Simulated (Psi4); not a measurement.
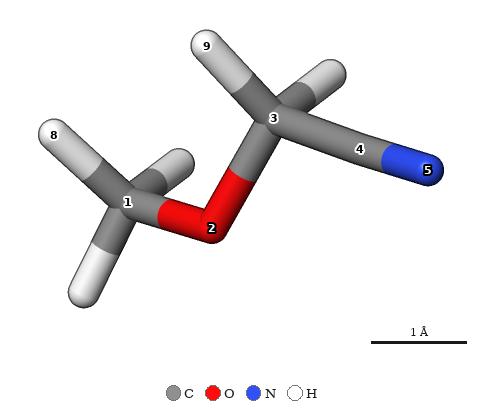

**Figure 1.** The structure (stick view, seen at a tilt; atoms are numbered from 1 in the order of the input). Bond lengths as drawn: C–C 1.46 Å, C–H 1.09 to 1.10 Å, C–N 1.15 Å and C–O 1.40 to 1.41 Å.

## Run report: C$_{3}$H$_{5}$NO, single-point calculation

The run: single-point calculation of C$_{3}$H$_{5}$NO, SMILES COCC#N. Method and program: DSD-PBEP86/cc-pVDZ, RKS (Psi4 1.11).

The geometry comes from this level: PBE0-D4/def2-TZVP.

**The program's output**
```
Psi4 1.11 release

   => Loading Basis Set <=

    Name: CC-PVDZ
    Role: ORBITAL
    Keyword: BASIS

         ---------------------------------------------------------
                                   SCF
                              RKS Reference
                        1 Threads,   1525 MiB Core
         ---------------------------------------------------------

  ==> Geometry <==

    Molecular point group: c1
    Full point group: C1

    Geometry (in Angstrom), charge = 0, multiplicity = 1:

       Center              X                  Y                   Z               Mass
    ------------   -----------------  -----------------  -----------------  -----------------
         C           -0.000190546044     0.727090875400    -2.132870029890    12.000000000000
         O           -0.000190546044     0.727090875400    -0.726801029890    15.994914619570
         C           -0.000190546044    -0.570234036890    -0.213388426583    12.000000000000
         C            0.000186744691    -0.519862410204     1.244643672680    12.000000000000
         N            0.000470761903    -0.516108546227     2.392862501329    14.003074004430
         H           -0.892550884524     0.228443570820    -2.533616064769     1.007825032230
         H           -0.000225972273     1.768181317516    -2.451574561517     1.007825032230
         H            0.892256855564     0.228614745835    -2.533692673486     1.007825032230
         H            0.886412986159    -1.135852741321    -0.538588190930     1.007825032230
         H           -0.887095750543    -1.135608651334    -0.538199967622     1.007825032230

  Running in c1 symmetry.

  Rotational constants: A =      1.00483  B =      0.08301  C =      0.07897 [cm^-1]
  Rotational constants: A =  30124.08829  B =   2488.70366  C =   2367.49913 [MHz]
  Nuclear repulsion =  157.940023903018215

  Charge       = 0
  Multiplicity = 1
  Electrons    = 38
  Nalpha       = 19
  Nbeta        = 19

  ==> Algorithm <==

  SCF Algorithm Type is PK.
  DIIS enabled.
  MOM disabled.
  Fractional occupation disabled.
  Guess Type is SAD.
  Energy threshold   = 1.00e-09
  Density threshold  = 1.00e-08
  Integral threshold = 1.00e-12

  ==> Primary Basis <==

  Basis Set: CC-PVDZ
    Blend: CC-PVDZ
    Number of shells: 45
    Number of basis functions: 95
    Number of Cartesian functions: 100
    Spherical Harmonics?: true
    Max angular momentum: 2

  ==> DFT Potential <==

   => LibXC <=

    Version 7.1.2

   => Composite Functional: DSD-PBEP86 <=

    DSD-PBEP86 SCS Double Hybrid XC Functional (not dispersion corrected)

    Deriv               =              1
    GGA                 =           TRUE
    Meta                =          FALSE

    Exchange Hybrid     =           TRUE
    MP2 Hybrid          =           TRUE

   => Exchange Functionals <=

    0.2800     XC_GGA_X_PBE

   => Exact (HF) Exchange <=

    0.7200               HF

   => Correlation Functionals <=

    0.4400     XC_GGA_C_P86

   => MP2 Correlation <=

    MP2 SCS Hybrid      =           TRUE
    MP2 OS Alpha        =       0.510000
    MP2 SS Alpha        =       0.360000

   => LibXC Density Thresholds  <==

    XC_GGA_C_P86:  1.00E-15
    XC_GGA_X_PBE:  1.00E-15

   => Molecular Quadrature <=

    Radial Scheme          =       TREUTLER
    Pruning Scheme         =           NONE
    Nuclear Scheme         =       TREUTLER

    Blocking Scheme        =         OCTREE
    BS radius alpha        =              1
    Pruning alpha          =              1
    Radial Points          =             99
    Spherical Points       =            590
    Total Points           =         548969
    Total Blocks           =           3929
    Max Points             =            256
    Max Functions          =             95
    Weights Tolerance      =       1.00E-15

  ==> Integral Setup <==

  Using in-core PK algorithm.
   Calculation information:
      Number of atoms:                  10
      Number of AO shells:              45
      Number of primitives:            135
      Number of atomic orbitals:       100
      Number of basis functions:        95

      Integral cutoff                 1.00e-12
      Number of threads:                 1

  Performing in-core PK
  Using 20798160 doubles for integral storage.
  We computed 496700 shell quartets total.
  Whereas there are 536130 unique shell quartets.

  ==> DiskJK: Disk-Based J/K Matrices <==

    J tasked:                  Yes
    K tasked:                  Yes
    wK tasked:                  No
    Memory [MiB]:              621
    Schwarz Cutoff:          1E-12

  Cached 33.3% of DFT collocation blocks in 0.427 [GiB].

  Minimum eigenvalue in the overlap matrix is 2.3986186670E-03.
  Reciprocal condition number of the overlap matrix is 4.5034759834E-04.
    Using symmetric orthogonalization.

  ==> Pre-Iterations <==

  SCF Guess: Superposition of Atomic Densities via on-the-fly atomic UHF (no occupation information).

   -------------------------
    Irrep   Nso     Nmo
   -------------------------
     A         95      95
   -------------------------
    Total      95      95
   -------------------------

  ==> Iterations <==

                        Total Energy        Delta E     RMS |[F,P]|

   @RKS iter SAD:  -245.43159835413377   -2.45432e+02   0.00000e+00
   @RKS iter   1:  -246.26355468411040   -8.31956e-01   4.88885e-03 ADIIS/DIIS
   @RKS iter   2:  -246.29620651507381   -3.26518e-02   4.62292e-03 ADIIS/DIIS
   @RKS iter   3:  -246.37469391760274   -7.84874e-02   8.91700e-04 ADIIS/DIIS
   @RKS iter   4:  -246.37802639073161   -3.33247e-03   2.56784e-04 ADIIS/DIIS
   @RKS iter   5:  -246.37831260306592   -2.86212e-04   8.76086e-05 DIIS
   @RKS iter   6:  -246.37834157827174   -2.89752e-05   1.53879e-05 DIIS
   @RKS iter   7:  -246.37834271882284   -1.14055e-06   4.15022e-06 DIIS
   @RKS iter   8:  -246.37834282802942   -1.09207e-07   1.13264e-06 DIIS
   @RKS iter   9:  -246.37834283931943   -1.12900e-08   2.77375e-07 DIIS
   @RKS iter  10:  -246.37834284017046   -8.51031e-10   8.45905e-08 DIIS
   @RKS iter  11:  -246.37834284030501   -1.34548e-10   4.05657e-08 DIIS
   @RKS iter  12:  -246.37834284635923   -6.05422e-09   1.61167e-08 DIIS
   @RKS iter  13:  -246.37834284636639   -7.16227e-12   2.27510e-09 DIIS
  Energy and wave function converged.

  ==> Post-Iterations <==

   Electrons on quadrature grid:
      Ntotal   =   38.0000006634 ; deviation = 6.634e-07

    Orbital Energies [Eh]
    ---------------------

    Doubly Occupied:

       1A    -20.096746     2A    -15.146181     3A    -10.971500
       4A    -10.929570     5A    -10.910467     6A     -1.307159
       7A     -1.124239     8A     -0.953692     9A     -0.845881
      10A     -0.677870    11A     -0.644474    12A     -0.635323
      13A     -0.547406    14A     -0.546408    15A     -0.492928
      16A     -0.466429    17A     -0.433604    18A     -0.432301
      19A     -0.396593

    Virtual:

      20A      0.103610    21A      0.133981    22A      0.135905
      23A      0.164451    24A      0.198688    25A      0.200591
      26A      0.229980    27A      0.262881    28A      0.298837
      29A      0.363998    30A      0.376106    31A      0.548896
      32A      0.565164    33A      0.591629    34A      0.619100
      35A      0.634248    36A      0.652675    37A      0.700653
      38A      0.723379    39A      0.735847    40A      0.756801
      41A      0.776661    42A      0.780519    43A      0.815137
      44A      0.821879    45A      0.906827    46A      0.982790
      47A      0.996903    48A      1.037546    49A      1.073229
      50A      1.096561    51A      1.100688    52A      1.150981
      53A      1.245943    54A      1.262759    55A      1.322318
      56A      1.337699    57A      1.349996    58A      1.448523
      59A      1.531341    60A      1.550170    61A      1.590867
      62A      1.677989    63A      1.697573    64A      1.700538
      65A      1.756076    66A      1.782383    67A      1.808209
      68A      1.848535    69A      1.869236    70A      1.880248
      71A      1.964485    72A      2.016433    73A      2.024179
      74A      2.061535    75A      2.104744    76A      2.104839
      77A      2.164484    78A      2.190432    79A      2.250777
      80A      2.319087    81A      2.396922    82A      2.582140
      83A      2.600705    84A      2.610316    85A      2.626241
      86A      2.647430    87A      2.810389    88A      2.854665
      89A      2.996046    90A      3.122405    91A      3.203710
      92A      3.254821    93A      3.291160    94A      3.460160
      95A      3.567328

    Final Occupation by Irrep:
              A
    DOCC [    19 ]
    NA   [    19 ]
    NB   [    19 ]

  @RKS Final Energy:  -246.37834284636639

   => Energetics <=

    Nuclear Repulsion Energy =            157.9400239030182149
    One-Electron Energy =                -646.6708174062003991
    Two-Electron Energy =                 251.9242523502333597
    DFT Exchange-Correlation Energy =      -9.5718016934175498
    Empirical Dispersion Energy =           0.0000000000000000
    VV10 Nonlocal Energy =                  0.0000000000000000
    Total Energy =                       -246.3783428463663938

Computation Completed

Properties will be evaluated at   0.000000,   0.000000,   0.000000 [a0]

Properties computed using the SCF density matrix

 Multipole Moments:

 ------------------------------------------------------------------------------------
     Multipole            Electronic (a.u.)      Nuclear  (a.u.)        Total (a.u.)
 ------------------------------------------------------------------------------------

 L = 1.  Multiply by 2.5417464519 to convert [e a0] to [Debye]
 Dipole X            :          0.0007896           -0.0011298           -0.0003402
 Dipole Y            :         -0.3560492           -0.0383388           -0.3943879
 Dipole Z            :          6.2083107           -8.0686220           -1.8603113
 Magnitude           :                                                    1.9016572

 ------------------------------------------------------------------------------------

	total time  =         27 seconds =       0.45 minutes

   => Loading Basis Set <=

    Name: (CC-PVDZ AUX)
    Role: RIFIT
    Keyword: DF_BASIS_MP2

	 --------------------------------------------------------
	                          DF-MP2
	      2nd-Order Density-Fitted Moller-Plesset Theory
	              RMP2 Wavefunction,   1 Threads

	 --------------------------------------------------------

   => Auxiliary Basis Set <=

  Basis Set: (CC-PVDZ AUX)
    Blend: CC-PVDZ-RI
    Number of shells: 120
    Number of basis functions: 350
    Number of Cartesian functions: 405
    Spherical Harmonics?: true
    Max angular momentum: 3

	 --------------------------------------------------------
	                 NBF =    95, NAUX =   350
	 --------------------------------------------------------
	   CLASS    FOCC     OCC    AOCC    AVIR     VIR    FVIR
	   PAIRS       5      19      14      76      76       0
	 --------------------------------------------------------

	-----------------------------------------------------------
	 ==================> DF-MP2 Energies <====================
	-----------------------------------------------------------
	 Reference Energy          =    -246.3783428463663938 [Eh]
	 Singles Energy            =      -0.0000000000000000 [Eh]
	 Same-Spin Energy          =      -0.2111230593618499 [Eh]
	 Opposite-Spin Energy      =      -0.6221736836235532 [Eh]
	 Correlation Energy        =      -0.8332967429854030 [Eh]
	 Total Energy              =    -247.2116395893517904 [Eh]
	-----------------------------------------------------------
	 ================> DF-SCS-MP2 Energies <==================
	-----------------------------------------------------------
	 SCS Same-Spin Scale       =       0.3600000000000000 [-]
	 SCS Opposite-Spin Scale   =       0.5100000000000000 [-]
	 SCS Same-Spin Energy      =      -0.0760043013702659 [Eh]
	 SCS Opposite-Spin Energy  =      -0.3173085786480122 [Eh]
	 SCS Correlation Energy    =      -0.8169827734688804 [Eh]
	 SCS Total Energy          =    -247.1953256198352733 [Eh]
	-----------------------------------------------------------

    DSD-PBEP86 Energy Summary
    -------------------------
    DFT Reference Energy                  =  -246.3783428463663938
    Scaled MP2 Correlation                =    -0.3933128800182781
    @Final double-hybrid DFT total energy =  -246.7716557263846653

	total time  =          0 seconds =       0.00 minutes

    Psi4 run time: 0:00:27.49
```

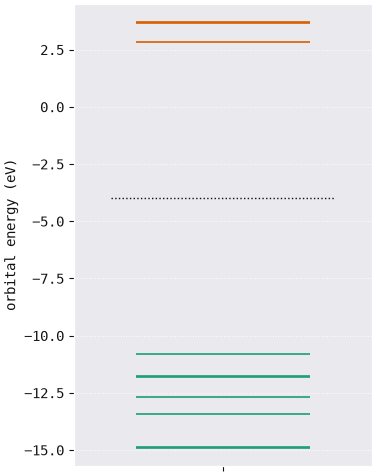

**Figure 2.** Orbital energies near the frontier; the dotted line parts filled from empty levels, and levels within 0.02 eV of each other stand side by side. Highest filled −10.79 eV, lowest empty 2.82 eV, 13.61 eV apart.

This output came from the following input.

**The input (input.dat)**
```
memory 1600 MB

molecule molecule1 {
  0 1
  C
  O 1 r2
  C 2 r3 1 a3
  C 3 r4 2 a4 1 d4
  N 4 r5 2 a5 3 d5
  H 1 r6 2 a6 3 d6
  H 1 r7 6 a7 2 d7
  H 1 r8 7 a8 6 d8
  H 3 r9 2 a9 1 d9
  H 3 r10 9 a10 2 d10

  r2 = 1.406069
  r3 = 1.395222
  a3 = 111.59104
  r4 = 1.458902
  a4 = 109.61239
  d4 = 179.98427
  r5 = 1.148225
  a5 = 147.49903
  d5 = -179.99912
  r6 = 1.097977
  a6 = 111.40671
  d6 = 60.80372
  r7 = 1.08878
  a7 = 109.11072
  d7 = -117.94219
  r8 = 1.097998
  a8 = 109.10327
  d8 = 118.66681
  r9 = 1.100793
  a9 = 111.658
  d9 = 60.06611
  r10 = 1.100796
  a10 = 107.32846
  d10 = 122.66944
  symmetry c1
  no_reorient
  no_com
}

set {
  basis                cc-pVDZ
  puream               true
  e_convergence        1e-09
  d_convergence        1e-08
  scf_type             pk
  dft_radial_points    99
  dft_spherical_points 590
  num_frozen_docc      5
}

E = energy("dsd-pbep86")
```

Launch command:
```bash
psi4 input.dat output.dat -n 1
```

**Results in brief**

- outcome: converged
- total energy: −246.771656 hartree
- SCF energy: −246.378343 hartree
- basis functions: 95
- HOMO: −10.79 eV
- LUMO: 2.82 eV
- hardware: 1 thread of AMD EPYC (Zen 3), 16 GiB of memory available, shared host
- wall time: 29 s
- peak memory: 0.86 GiB
